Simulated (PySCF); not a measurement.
# C5H11NO3Si: what the fields show

```tsv
atom	x (Å)	y (Å)	z (Å)
C	3.7874	-0.3056	0.1003
O	2.4683	-0.7892	0.1121
C	1.5379	0.1708	0.5430
C	0.1470	-0.4386	0.5055
C	-0.3583	-0.7165	-0.9129
Si	-1.4916	0.7781	-0.5726
C	-3.3990	0.6371	-0.4978
N	-3.9043	-0.0086	0.5746
O	-4.1050	1.0931	-1.3746
O	-0.8123	0.5347	0.9314
H	4.1026	0.0144	1.1011
H	4.4161	-1.1285	-0.2335
H	3.8947	0.5420	-0.5882
H	1.5537	1.0560	-0.1120
H	1.7644	0.5034	1.5679
H	0.1085	-1.2975	1.1795
H	-0.8291	-1.6901	-1.0076
H	0.4122	-0.6247	-1.6691
H	-1.0900	2.0263	-1.2162
H	-3.3074	-0.2718	1.3387
H	-4.9049	-0.0678	0.6940
```

Geometry: GFN2-xTB.

All numbers below come from PBE0/pcSseg-1, SCF density, gas phase, non-relativistic (PySCF 2.14.0).

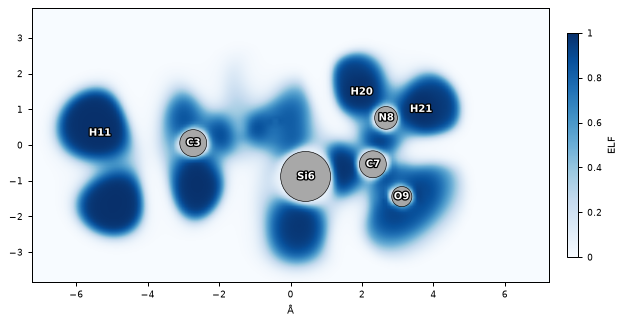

Figure 1. ELF on the plane of atoms Si6, C7 and O9. Grey discs cover the atomic cores.

Question: Interpret the plot.

Answer: Atoms in the plane: C, Si, N, O and H. C–O (1.21 Å): the ELF peaks at about 0.85 between the atoms (a short, multiple covalent bond). C–N (1.35 Å): the ELF peaks at about 0.90 between the atoms, as expected for localised, covalent bonding. C–Si (1.91 Å): the ELF peaks at about 1 between the atoms: a covalent bond. N–H (1.00 Å): the ELF climbs to about 1 towards the hydrogen, as it does in any bond to H: a covalent bond by its length. The ELF also peaks beside O9, away from the bonds: lone-pair regions.

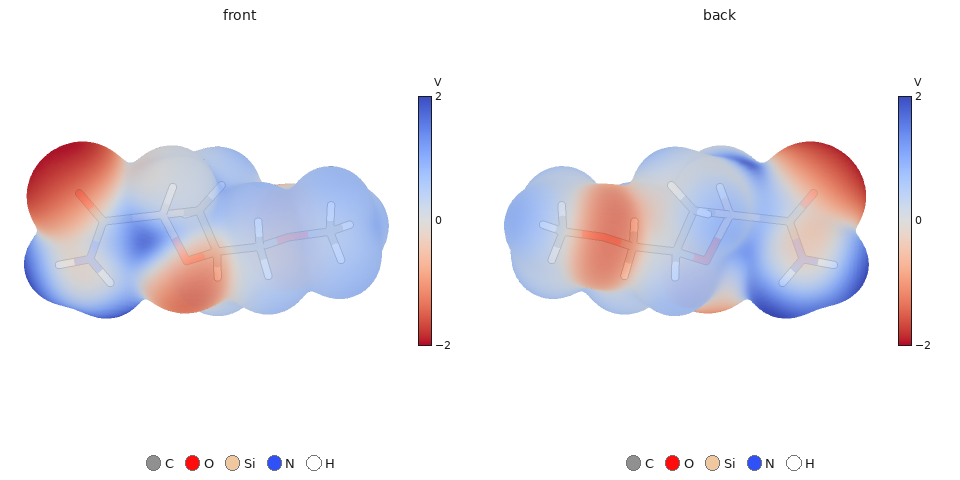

Figure 2. The electrostatic potential painted on the density surface at 0.002 e/bohr³, seen from the front and from behind; the colour scale runs from red (negative) to blue (positive).

Question: Where is the surface potential most negative and most positive?

Answer: The most negative region (about −1.9 V) lies over O9, the most positive (about +1.9 V) over H20 and H21. O9 is a likely acceptor of a hydrogen bond.

Cost: the PBE0/pcSseg-1 NMR shielding run behind this (21 atoms in its input) took 3 min (wall time) on one thread of Intel Xeon at 2.5 GHz, with a peak memory of 1.1 GiB. The host was shared with other jobs, which can slow a run.
